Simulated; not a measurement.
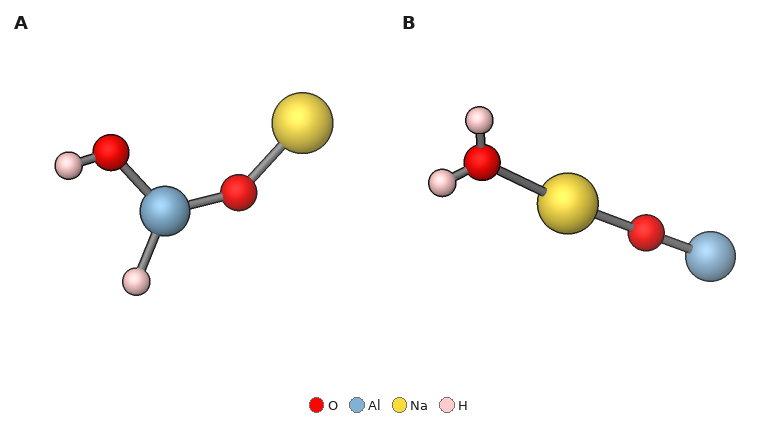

2 stationary structures of one formula. Geometries: PBE0-D4/def2-TZVP. Electronic energies: RHF-CCSD(T) (frozen core)/def2-TZVPP, without zero-point energy. No frequency run is at hand to confirm each as a minimum.

Question: Which structure is the most stable?

Answer: A is lowest (Cs); B lies 124.9 kJ/mol above it.

Give E(B) − E(A) in kJ/mol at these levels too: PBE0-D4/def2-TZVPP; B3LYP-D4/def2-TZVPP; PBE0-D4/def2-TZVP; RHF-CCSD(T) (frozen core)/def2-TZVPP; PBE-D4/def2-TZVPP; ωB97M-V/def2-TZVPP; r2SCAN-D4/def2-TZVPP.

```json
{"level": "PBE0-D4/def2-TZVPP", "E(B) − E(A) (kJ/mol)": "+123.0"}
{"level": "B3LYP-D4/def2-TZVPP", "E(B) − E(A) (kJ/mol)": "+123.8"}
{"level": "PBE0-D4/def2-TZVP", "E(B) − E(A) (kJ/mol)": "+125.8"}
{"level": "RHF-CCSD(T) (frozen core)/def2-TZVPP", "E(B) − E(A) (kJ/mol)": "+124.9"}
{"level": "PBE-D4/def2-TZVPP", "E(B) − E(A) (kJ/mol)": "+114.4"}
{"level": "ωB97M-V/def2-TZVPP", "E(B) − E(A) (kJ/mol)": "+124.9"}
{"level": "r2SCAN-D4/def2-TZVPP", "E(B) − E(A) (kJ/mol)": "+142.9"}
```

Timing: 14 timed runs behind this (inputs of 6 atoms) took 1.7 to 46 s of wall time each (median 3.6 s), on 2 threads of Arm Neoverse V1. For example: PBE-D4/def2-TZVPP (2 runs), 1.7 to 1.8 s each; CCSD(T)/def2-TZVPP (2 runs), 38 to 39 s each. Each time covers all that its run computed. The hosts were shared, so the times are rough. The program was a development build.
